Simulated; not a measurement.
System: AsRhF6, space group R-3m, 8 atoms in the cell, BaTiF6-166 type type.

Space group R-3m:H (No. 166). a = 6.574 Å, b = 6.574 Å, c = 7.030 Å, α = 90.00°, β = 90.00°, γ = 120.00°
| atom | site | symmetry | x | y | z |
| --- | --- | --- | --- | --- | --- |
| As | 3a | -3m | 0.0000 | 0.0000 | 0.0000 |
| Rh | 3b | -3m | 0.0000 | 0.0000 | 0.5000 |
| F | 18h | .m | 0.7485 | 0.8743 | 0.6859 |

DFT, r2SCAN+rVV10, plane waves, PAW, no spin polarisation, 6×6×6 k mesh, 500 eV cutoff, Fermi-Dirac smearing of 0.03 eV.

What will the density of states look like?

There is a gap; over the k points computed it is 0.81 eV. The upper group of valence states starts about 0.9 eV under the valence-band top (which lies at −0.4 eV on this axis), with a gap beneath it; it holds about 6 electrons a cell.

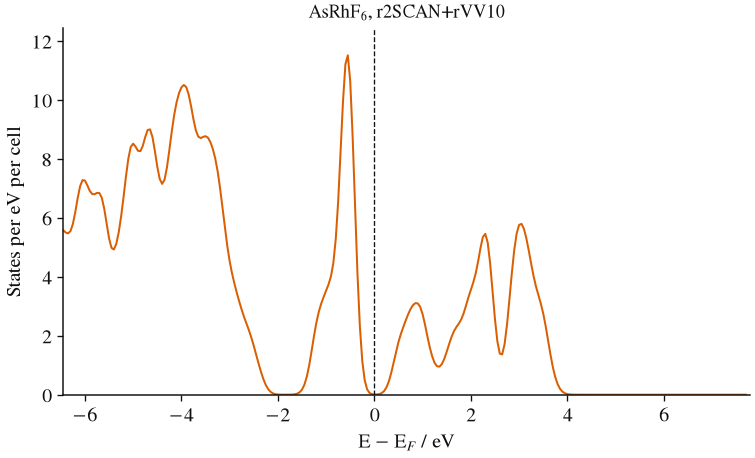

Density of states. Energies are counted from the Fermi level. The curve is built from the levels of the k mesh with Gaussians 0.3 eV wide, which also blur the band edges.

Cost: the r2SCAN+rVV10 single point behind this (8 atoms in its input) took 21 s of wall time on 4 threads of AMD EPYC (Zen 3), with a peak memory of 0.8 GiB. The host was shared, and the program was a development build.
